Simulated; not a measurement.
# Scatterers in a linear Au chain

Wanted: T(E), conductance and thermopower of the chain with each of a few defects.

Main program and level: unnamed code; DFT RPBE, plane waves, PAW; relaxation of a chain's period, in the first sound run; inputs show where later runs differ.

## Step 1: Starting point

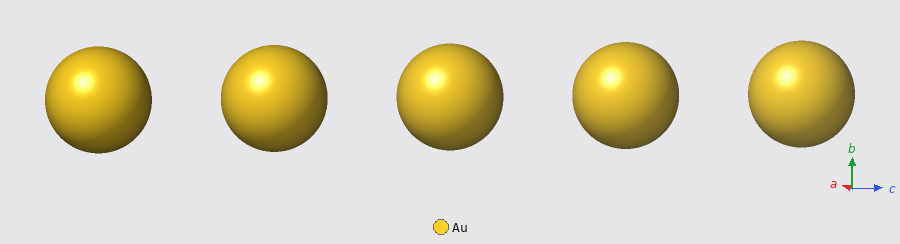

The starting structure, seen from the side, with the c axis across the page (gold yellow). 1×1×4 cells are drawn. Some periodic images of atoms are drawn too.

The cell holds 1 atom: 1 Au. Its edges and angles: a = 7.500 Å, b = 7.500 Å, c = 2.530 Å, α = 90.0°, β = 90.0°, γ = 90.0°. Vacuum lies along a and b. The structure's axis is c.

## Step 2: The relaxed wire

Band widths follow the bond lengths, so the chain is relaxed first. The atoms and the third cell vector are free; the box across stays fixed as vacuum. Moments are seeded so that a magnetic state can form if it lies lower. A Fermi-Dirac smearing is set since the result may be a metal. The pressure printed is a third of the stress's trace over the whole box, vacuum included; only the stress along the axis is relaxed.

input.yaml

```yaml
crystal:
  lattice:
    - [7.5, 0.0, 0.0]
    - [0.0, 7.5, 0.0]
    - [0.0, 0.0, 2.5296]
  atoms:
    - { symbol: Au, position: [0.5, 0.5, 0.0], spin: 0.5 }
magnetization:
  spin_polarized: true
kpoints:
  mp_grid: { grid: [1, 1, 32] }
scf:
  occupations: { method: fermi_dirac, width: 0.05 }
hamiltonian:
  xc: rpbe
relax:
  cell: { fix: [a, b, alpha, beta, gamma] }
  max_steps: 60
```

The run is started by

```
dft run input.yaml --threads 4 --pin off --max-ram 8192MiB --backend cpu --events-out ev --progress --plain --runs-dir out
```

Numbers of over 12 decimals in the logs are rounded to 6 here.

What it wrote:

```text
Engine: dft, x86_64-unknown-linux-gnu
Pseudopotentials: kind: paw
Pseudopotential: Au, paw, valence charge 19, recommended cutoff 420 eV (normal), Au.paw
Functional definition: RPBE
  parameter kappa = 0.804
  parameter beta = 0.066725
  exchange = rpbe_x(kappa = kappa, mu = beta*pi^2/3)
  correlation = pbe_c(beta = beta)
Crystal: 1 atoms, lattice volume = 142.290 Å³
Basis set: ecut = 420 eV, 2777 PW (Γ), exchange–correlation on 108×108×36 points (8 copies of the dense FFT grid, shifted against one another)
Bands: 14, of which v1, the nominal top of the filled ones, is band 10 counted from 1 (9 counted from 0)
Symmetry: 16 space group operations
Space group: P4/mmm (ITA 123), of the structure as read, at distance tolerance 5.2e-5 Å
Magnetic group: BNS 123.339 (UNI 999), of the structure as read, at distance tolerance 5.2e-5 Å
k-points: 17 of 32
Non-local potential: Au, projectors of the file, l = 0: 3, l = 1: 2, l = 2: 2, l = 3: 1
PAW form: soft (Blöchl's): semilocal exchange-correlation on the pseudo side does not see the compensation charge
PAW frozen core: Au, regenerated for the run's functional, and the local potential with it (the file was generated under x = pbe(κ = 0.804, μ = 0.219515), c = pbe(β = 0.066725))
PAW one-centre angular grid: Au, 590 points (default); XC on 64 Gauss nodes
Initial density: superposition of atomic densities (neutral atoms: chi_scale 0, normalization atom)
Starting moments: Σ|m| = 0.5 μB on 1 of 1 site
Initial wavefunctions: pseudopotential atomic-orbital guess
Functional: x = rpbe, c = pbe(β = 0.066725)
iter 1 solved again at ethr=2.61e-3 eV; its pass at ethr=3.10e-3 eV (dr2=4.96e-1 eV) is discarded
SCF iter   1: F=—  HF=-13162.429939 eV  |F-HF|=—  |Δ(HF+E_count)|=         —  Δρ=1.39e-2 (↑1.39e-2 ↓8.01e-3)  dr2=4.98e-1  dr2_m=6.04e-2  M=0.221 μB ∫|m|=0.229 μB  β_m=0.30  ethr=2.61e-3  ⟨swp⟩=1.0  Hψ=3215  notcnv=0
preconditioner: auto → LDOS  [metal: Δε(μ)=0.078 eV  Ē_g=7.848 eV  σ=0.050 eV  W_gap=0.36  n_scr=20 (ndim 8)  ℏωp=10.3 eV  f_vac=0.721  D(μ)=1.33/eV (n_scr^D=8)]
spin=Collinear: LDOS preconditioning applied to the charge; magnetization (m = ρ↑ − ρ↓) channel mixes plain (no charge-response kernel on spin).
SCF iter   2: F=—  HF=-13162.349564 eV  |F-HF|=—  |Δ(HF+E_count)|=   8.04e-2  Δρ=8.87e-3 (↑8.87e-3 ↓5.42e-3)  dr2=1.52e-1  dr2_m=3.63e-2  M=0.178 μB ∫|m|=0.193 μB  β_m=0.30  ethr=2.61e-3  ⟨swp⟩=2.0  Hψ=624  notcnv=0
preconditioner: auto → Resta (q_TF=auto, 1.951 Å⁻¹)  ε∞=2.6  [insulator: Δε(μ)=0.147 eV  Ē_g=8.105 eV  σ=0.050 eV  W_gap=0.62  n_scr=20 (ndim 8)  ℏωp=10.3 eV  f_vac=0.724  D(μ)=1.16/eV (n_scr^D=8)  ε∞_Penn≈2.6  vacuum switching on, ρ_ref=4.8e-3 e/Å³]
spin=Collinear: Resta preconditioning applied to the charge; magnetization (m = ρ↑ − ρ↓) channel mixes plain (no charge-response kernel on spin).
SCF iter   3: F=—  HF=-13162.323031 eV  |F-HF|=—  |Δ(HF+E_count)|=   2.65e-2  Δρ=6.05e-3 (↑3.94e-3 ↓6.05e-3)  dr2=8.10e-3  dr2_m=3.04e-2  M=0.127 μB ∫|m|=0.129 μB  β_m=0.30  ethr=8.01e-4  ⟨swp⟩=2.0  Hψ=931  notcnv=0
SCF iter   4: F=—  HF=-13162.336936 eV  |F-HF|=—  |Δ(HF+E_count)|=   1.39e-2  Δρ=4.52e-3 (↑4.52e-3 ↓2.06e-3)  dr2=2.39e-2  dr2_m=1.13e-2  M=0.152 μB ∫|m|=0.154 μB  β_m=0.30  ethr=4.26e-5  ⟨swp⟩=2.0  Hψ=976  notcnv=0
SCF iter   5: F=—  HF=-13162.333812 eV  |F-HF|=—  |Δ(HF+E_count)|=   3.12e-3  Δρ=2.68e-3 (↑2.68e-3 ↓2.68e-3)  dr2=1.62e-4  dr2_m=9.30e-3  M=0.120 μB ∫|m|=0.121 μB  β_m=0.30  ethr=4.26e-5  ⟨swp⟩=2.0  Hψ=810  notcnv=0
SCF iter   6: F=—  HF=-13162.335167 eV  |F-HF|=—  |Δ(HF+E_count)|=   1.35e-3  Δρ=2.15e-3 (↑2.15e-3 ↓1.82e-3)  dr2=3.08e-4  dr2_m=5.11e-3  M=0.114 μB ∫|m|=0.115 μB  β_m=0.30  ethr=8.53e-7  ⟨swp⟩=2.0  Hψ=962  notcnv=0
SCF iter   7: F=—  HF=-13162.335818 eV  |F-HF|=—  |Δ(HF+E_count)|=   6.50e-4  Δρ=1.66e-3 (↑1.56e-3 ↓1.66e-3)  dr2=2.96e-5  dr2_m=3.38e-3  M=0.103 μB ∫|m|=0.104 μB  β_m=0.30  ethr=8.53e-7  ⟨swp⟩=2.2  Hψ=810  notcnv=0
Mixer restart at iter 7: flushing history
spin-set hold released at iteration 7 (site moments contracting): the magnetisation degrees of freedom join the quasi-Newton model from the next iteration; the mixer history was flushed
SCF iter   8: F=—  HF=-13162.336261 eV  |F-HF|=—  |Δ(HF+E_count)|=   4.43e-4  Δρ=1.31e-3 (↑1.23e-3 ↓1.31e-3)  dr2=1.83e-5  dr2_m=2.11e-3  M=0.095 μB ∫|m|=0.096 μB  β_m=0.60  ethr=1.56e-7  ⟨swp⟩=1.5  Hψ=571  notcnv=0
SCF iter   9: F=—  HF=-13162.337185 eV  |F-HF|=—  |Δ(HF+E_count)|=   9.24e-4  Δρ=3.77e-4 (↑3.53e-4 ↓3.77e-4)  dr2=6.43e-7  dr2_m=1.74e-4  M=0.062 μB ∫|m|=0.063 μB  β_m=0.82  ethr=9.64e-8  ⟨swp⟩=2.5  Hψ=1058  notcnv=0
SCF iter  10: F=—  HF=-13162.337373 eV  |F-HF|=—  |Δ(HF+E_count)|=   1.88e-4  Δρ=2.02e-4 (↑1.89e-4 ↓2.02e-4)  dr2=3.01e-7  dr2_m=5.00e-5  M=0.042 μB ∫|m|=0.043 μB  β_m=0.91  ethr=3.38e-9  ⟨swp⟩=3.3  Hψ=1100  notcnv=0
SCF iter  11: F=—  HF=-13162.337450 eV  |F-HF|=—  |Δ(HF+E_count)|=   7.70e-5  Δρ=9.35e-5 (↑9.35e-5 ↓1.48e-5)  dr2=1.21e-5  dr2_m=3.14e-6  M=0.012 μB ∫|m|=0.012 μB  β_m=0.70  ethr=1.59e-9  ⟨swp⟩=3.7  Hψ=1362  notcnv=0
SCF iter  12: F=—  HF=-13162.337451 eV  |F-HF|=—  |Δ(HF+E_count)|=   1.12e-6  Δρ=5.48e-5 (↑5.48e-5 ↓2.64e-5)  dr2=8.97e-7  dr2_m=2.02e-6  M=0.009 μB ∫|m|=0.009 μB  β_m=0.85  ethr=1.59e-9  ⟨swp⟩=2.6  Hψ=902  notcnv=0
SCF iter  13: F=—  HF=-13162.337456 eV  |F-HF|=—  |Δ(HF+E_count)|=   4.97e-6  Δρ=1.50e-5 (↑1.50e-5 ↓4.09e-6)  dr2=1.55e-7  dr2_m=1.08e-7  M=0.002 μB ∫|m|=0.002 μB  β_m=0.92  ethr=1.59e-9  ⟨swp⟩=3.1  Hψ=950  notcnv=0
SCF iter  14: F=—  HF=-13162.337456 eV  |F-HF|=—  |Δ(HF+E_count)|=   2.25e-7  Δρ=2.23e-6 (↑2.23e-6 ↓1.35e-6)  dr2=2.82e-9  dr2_m=3.75e-9  M=-0.000 μB ∫|m|=0.000 μB  β_m=0.96  ethr=5.26e-10  ⟨swp⟩=4.6  Hψ=1498  notcnv=0
SCF iter  15: F=—  HF=-13162.337456 eV  |F-HF|=—  |Δ(HF+E_count)|=   1.11e-8  Δρ=6.63e-7 (↑6.63e-7 ↓3.44e-7)  dr2=5.39e-10  dr2_m=2.30e-10  M=-0.000 μB ∫|m|=0.000 μB  β_m=0.98  ethr=1.48e-11  ⟨swp⟩=3.1  Hψ=1267  notcnv=0
SCF iter  16: F=-13162.337456 eV  HF=-13162.337456 eV  |F-HF|=5.46e-12  |Δ(HF+E_count)|=  6.26e-10  Δρ=1.52e-7 (↑1.52e-7 ↓9.26e-8)  dr2=5.06e-12  dr2_m=1.89e-11  M=0.000 μB ∫|m|=0.000 μB  ethr=2.84e-12  ⟨swp⟩=3.0  Hψ=1097  notcnv=0
WARN: the starting moments were not kept: the SCF closed with an absolute magnetisation of 2.7e-5 μB, where they sum to 0.5 μB in size (1 site). That is at most 0.1 of that sum. Measured as dr2_m measures the in/out step, that magnetisation stands 4.9e-10 eV from none, at or under the dr2_threshold of 1.0e-7 eV: it is no larger than a step whose dr2_m would equal this threshold. The system may hold no moment; this SC [...]
[...]
the starting moments were not kept: the SCF closed with an absolute magnetisation of 6.3e-6 μB, where they sum to 0.5 μB in size (1 site). That is at most 0.1 of that sum. Measured as dr2_m measures the in/out step, that magnetisation stands 2.5e-11 eV from none, at or under the dr2_threshold of 1.0e-7 eV: it is no larger than a step whose dr2_m would equal this threshold.
SCF 3 converged in 7 iterations: F = -13162.367275 eV  dr2 = 1.01e-11
relax step   3: F+E_penalty+E_count = -13162.36727482 eV  Δ(F+E_penalty+E_count) = -7.528e-4 eV  max|allowed force component| = 0.000e0 eV/Å  Δτ_max = 0.0000 Å  P = -0.048 GPa  Ω = 147.257 Å³  energy of the carried Pulay correction = -3.439e-4 eV  fix = [a, b, alpha, beta, gamma]  reactions: a -0.098, b -0.098 GPa  (7 SCF iters, dr2 threshold 1.00e-7 eV, accepted)
[...]
relax step   4: F+E_penalty+E_count = -13162.36729089 eV  Δ(F+E_penalty+E_count) = -1.606e-5 eV  max|allowed force component| = 0.000e0 eV/Å  Δτ_max = 0.0000 Å  P = -0.065 GPa  Ω = 147.414 Å³  energy of the carried Pulay correction = -3.547e-4 eV  fix = [a, b, alpha, beta, gamma]  reactions: a -0.098, b -0.098 GPa  (7 SCF iters, dr2 threshold 6.95e-9 eV, accepted)
Initial wavefunctions: pseudopotential atomic-orbital guess (no wavefunctions were taken with the density)
iter 1 solved again at ethr=4.31e-7 eV; its pass at ethr=3.10e-3 eV (dr2=8.19e-5 eV) is discarded
SCF iter   1: F=—  HF=-13162.365929 eV  |F-HF|=—  |Δ(HF+E_count)|=         —  Δρ=6.24e-5 (↑6.24e-5 ↓6.24e-5)  dr2=1.22e-6  dr2_m=7.46e-13  M=-0.000 μB ∫|m|=0.000 μB  β_m=0.30  ethr=4.31e-7  ⟨swp⟩=3.0  Hψ=3908  notcnv=0
preconditioner: auto → Resta (q_TF=auto, 1.939 Å⁻¹)  ε∞=2.6  [insulator: Δε(μ)=0.205 eV  Ē_g=8.038 eV  σ=0.050 eV  W_gap=0.73  n_scr=20 (ndim 8)  ℏωp=10.1 eV  f_vac=0.726  D(μ)=1.33/eV (n_scr^D=8)  ε∞_Penn≈2.6  vacuum switching on, ρ_ref=4.7e-3 e/Å³]
spin=Collinear: Resta preconditioning applied to the charge; magnetization (m = ρ↑ − ρ↓) channel mixes plain (no charge-response kernel on spin).
SCF iter   2: F=—  HF=-13162.366718 eV  |F-HF|=—  |Δ(HF+E_count)|=   7.89e-4  Δρ=4.36e-5 (↑4.36e-5 ↓4.36e-5)  dr2=5.42e-7  dr2_m=3.55e-13  M=-0.000 μB ∫|m|=0.000 μB  β_m=0.60  ethr=6.43e-9  ⟨swp⟩=2.4  Hψ=818  notcnv=0
SCF iter   3: F=—  HF=-13162.367403 eV  |F-HF|=—  |Δ(HF+E_count)|=   6.85e-4  Δρ=3.86e-6 (↑3.86e-6 ↓3.85e-6)  dr2=3.04e-8  dr2_m=1.41e-13  M=-0.000 μB ∫|m|=0.000 μB  β_m=0.60  ethr=2.85e-9  ⟨swp⟩=2.9  Hψ=1032  notcnv=0
SCF iter   4: F=—  HF=-13162.367405 eV  |F-HF|=—  |Δ(HF+E_count)|=   2.21e-6  Δρ=2.24e-6 (↑2.24e-6 ↓2.24e-6)  dr2=1.44e-8  dr2_m=9.09e-14  M=-0.000 μB ∫|m|=0.000 μB  β_m=0.80  ethr=1.60e-10  ⟨swp⟩=2.5  Hψ=784  notcnv=0
SCF iter   5: F=—  HF=-13162.367416 eV  |F-HF|=—  |Δ(HF+E_count)|=   1.04e-5  Δρ=8.13e-7 (↑8.13e-7 ↓8.08e-7)  dr2=4.26e-9  dr2_m=1.53e-14  M=-0.000 μB ∫|m|=0.000 μB  β_m=0.74  ethr=7.57e-11  ⟨swp⟩=2.5  Hψ=860  notcnv=0
SCF iter   6: F=—  HF=-13162.367416 eV  |F-HF|=—  |Δ(HF+E_count)|=   1.10e-7  Δρ=1.20e-7 (↑1.20e-7 ↓1.17e-7)  dr2=1.03e-10  dr2_m=1.16e-14  M=-0.000 μB ∫|m|=0.000 μB  β_m=0.83  ethr=2.24e-11  ⟨swp⟩=2.3  Hψ=666  notcnv=0
SCF iter   7: F=—  HF=-13162.367570 eV  |F-HF|=—  |Δ(HF+E_count)|=   1.54e-4  Δρ=9.10e-7 (↑9.07e-7 ↓9.10e-7)  dr2=1.20e-8  dr2_m=4.32e-15  M=-0.000 μB ∫|m|=0.000 μB  β_m=0.83  ethr=1.00e-12  ⟨swp⟩=4.5  Hψ=1230  notcnv=0
SCF iter   8: F=—  HF=-13162.367570 eV  |F-HF|=—  |Δ(HF+E_count)|=   3.20e-9  Δρ=8.38e-7 (↑8.35e-7 ↓8.38e-7)  dr2=1.02e-8  dr2_m=3.16e-15  M=-0.000 μB ∫|m|=0.000 μB  β_m=0.92  ethr=1.00e-12  ⟨swp⟩=2.1  Hψ=622  notcnv=0
SCF iter   9: F=—  HF=-13162.367570 eV  |F-HF|=—  |Δ(HF+E_count)|=   1.11e-8  Δρ=3.64e-7 (↑3.64e-7 ↓3.64e-7)  dr2=1.93e-9  dr2_m=8.61e-17  M=-0.000 μB ∫|m|=0.000 μB  β_m=0.81  ethr=1.00e-12  ⟨swp⟩=3.4  Hψ=874  notcnv=0
SCF iter  10: F=—  HF=-13162.367570 eV  |F-HF|=—  |Δ(HF+E_count)|=   3.20e-9  Δρ=6.06e-8 (↑6.06e-8 ↓5.99e-8)  dr2=4.86e-11  dr2_m=2.37e-16  M=0.000 μB ∫|m|=0.000 μB  β_m=0.86  ethr=1.00e-12  ⟨swp⟩=2.2  Hψ=672  notcnv=0
SCF iter  11: F=-13162.367570 eV  HF=-13162.367570 eV  |F-HF|=1.46e-11  |Δ(HF+E_count)|=  1.82e-11  Δρ=2.20e-8 (↑2.20e-8 ↓2.15e-8)  dr2=7.01e-12  dr2_m=1.25e-16  M=0.000 μB ∫|m|=0.000 μB  ethr=1.00e-12  ⟨swp⟩=4.1  Hψ=1818  notcnv=0
the starting moments were not kept: the SCF closed with an absolute magnetisation of 2.1e-8 μB, where they sum to 0.5 μB in size (1 site). That is at most 0.1 of that sum. Measured as dr2_m measures the in/out step, that magnetisation stands 2.9e-16 eV from none, at or under the dr2_threshold of 1.0e-11 eV: it is no larger than a step whose dr2_m would equal this threshold.
SCF 5 converged in 11 iterations: F = -13162.367570 eV  dr2 = 7.01e-12
relax step   5: F+E_penalty+E_count = -13162.36756985 eV  Δ(F+E_penalty+E_count) = -2.790e-4 eV  max|allowed force component| = 0.000e0 eV/Å  Δτ_max = 0.0000 Å  P = -0.067 GPa  Ω = 147.414 Å³  fix = [a, b, alpha, beta, gamma]  reactions: a -0.099, b -0.099 GPa  stress off target by 3.07e-3 GPa on what of the cell is left free  SCF on the basis re-selected at this cell (its energy is not comparable with the rows above)  (11 SCF iters)
basis re-selected at this cell: Δ(F+E_penalty+E_count) = -2.790e-4 eV, ΔP = -0.002 GPa vs the last step (what re-selecting the basis moved, of the pressure what is left beyond the Pulay correction that the steps carried, after the strain that the cell walked since its last selection, with what the two solves' SCF thresholds leave and, on support functions, any second-order correction that the steps lacked; it is no measure of the basis error at this ecutwfc). This SCF's stress stands 3.07e-3 GPa from its target on what of the cell is left free (relax.cell.stress_tol is 5.00e-2 GPa) and its largest allowed force component is 0.00e0 eV/Å (relax.f_tol is 1.00e-2 eV/Å): [rest of the remark cut]
SCF converged after 11 iterations
Magnetization: 0.0000 μB (9.5000 up, 9.5000 down)
Absolute magnetization: 0.0000 μB (∫|ρ↑−ρ↓|, with the PAW one-centre terms)
Spin contamination: 0.0000 ħ² per cell (⟨S²⟩ above its minimum at these occupations)
Per-site moments (μB) at R_I (Å): [(1.946708522125976e-8, 1.081039)]
Free energy (F): -13162.367570 eV
Harris-Foulkes:  -13162.367570 eV  (|F-HF|=1.46e-11)
Internal energy: -13162.355183 eV  (E = F + TS)
E sigma→0 (E₀):  -13162.361376 eV
Entropy (-TS):   -0.012387 eV (-12.387 meV/atom)
Fermi energy:    -3.389796 eV
--- Per-component energies (eV) ---
  E_band       = -611.132295
  E_kinetic    = 606.153669
  E_local      = -5644.908977  (includes V_loc(G=0)·N_el)
  E_nonlocal   = 74.657270
  E_hartree    = 2494.431871
  E_xc         = -226.592985
  E_vxc        = -272.239000  (∫ρ·V_xc dr)
  E_paw        = -9722.215343  (= ΣΔE_a)
  E_vpaw       = -363.660723  (= ΣTr[D̂ρ^β])
  E_aug_tail   = 0.001474  (compensation charges beyond the density's cutoff)
  E_ewald      = -743.834957
  E_core_change = -0.047204  (= ΣΔE_core)
  E_smearing   = -0.012387  (= −TS)
  E_closure    = 0.000000  (closes the sum)
  Σ components = -13162.367570   (vs F -13162.367570, Δ=0.00e0)
--- Forces (eV/Å), atoms counted from 1 ---
  atom   1  Au     0.00000000    -0.00000000    -0.00000000
  max |Σ_I F_I| component: 2.02e-28 eV/Å
--- Stress (GPa, compression-positive) ---
       -0.099112      -0.000000       0.000000
       -0.000000      -0.099112       0.000000
        0.000000       0.000000      -0.003070
  P = ⅓ Tr σ = -0.0671 GPa (-0.671 kbar)
--- Relaxed structure (4 steps of the walk, 4 accepted, 1 SCFs on fresh bases) ---
  F+E_penalty+E_count = -13162.36756985 eV   max|allowed force component| = 0.000e0 eV/Å   (the final SCF, on the basis selected at the relaxed cell)
  cell:  # Å, volume = 147.4144 Å³
    - [7.5, 0.0, 0.0]
    - [0.0, 7.5, 0.0]
    - [0.0, 0.0, 2.620701]
  atoms:
    - { symbol: Au, position: [0.5, 0.5, 0.0] }
```

Wall time 13 s (4 threads of Intel Xeon Platinum 8259CL at 2.50GHz (Skylake/Cascade Lake), shared host); peak memory 0.44 GiB; 41 s of CPU time.

The steps of the relaxation:

| step | energy less that of the first step (eV) | largest force component (eV/Å) | pressure (GPa) | volume (Å³) |
| --- | --- | --- | --- | --- |
| 1 | 0.0000 | 0.0000 | 0.60 | 142.29 |
| 2 | -0.0291 | 0.0000 | 0.03 | 146.52 |
| 3 | -0.0298 | 0.0000 | -0.05 | 147.26 |
| 4 | -0.0298 | 0.0000 | -0.06 | 147.41 |
| 5* | -0.0301 | 0.0000 | -0.07 | 147.41 |

Relaxation steps marked * repeat the geometry before them on a plane-wave basis chosen anew for their cell, so energy and pressure can jump there.

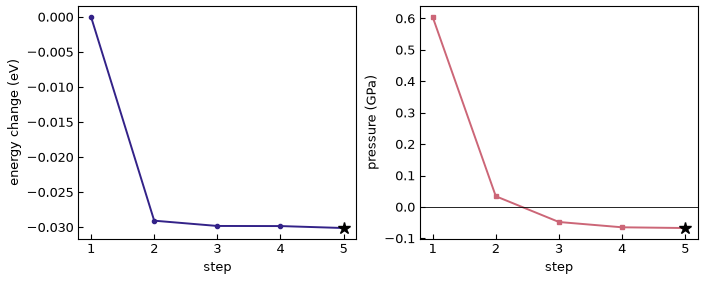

Energy and pressure along the relaxation. Stars mark steps on a basis chosen anew.

| cell as run | before | after | change |
| --- | --- | --- | --- |
| c (Å) | 2.530 | 2.621 | +3.6 % |

The relaxed structure:

```xyz
1
Lattice="7.5000 0.0000 0.0000 0.0000 7.5000 0.0000 0.0000 0.0000 2.6207" Properties=species:S:1:pos:R:3
Au    3.7500    3.7500    0.0000
```

This step gave:

```yaml
energy_at_zero_smearing: -13162.3614 eV
cell_length_along_the_wire: 2.621 Å
```

The cell's length comes to 2.621 Å with no moment.

(Part 1 of 5 ends here.)

[Logs are printed without paths, hosts, clocks, repeated set-up lines and the standing remarks that a program may print on its own settings, such as how far it seeks lower states.]

[Hosts, paths, dates, database ids (printed as entryN), source tags and the programs' standing remarks are cut or masked in the printed files.]
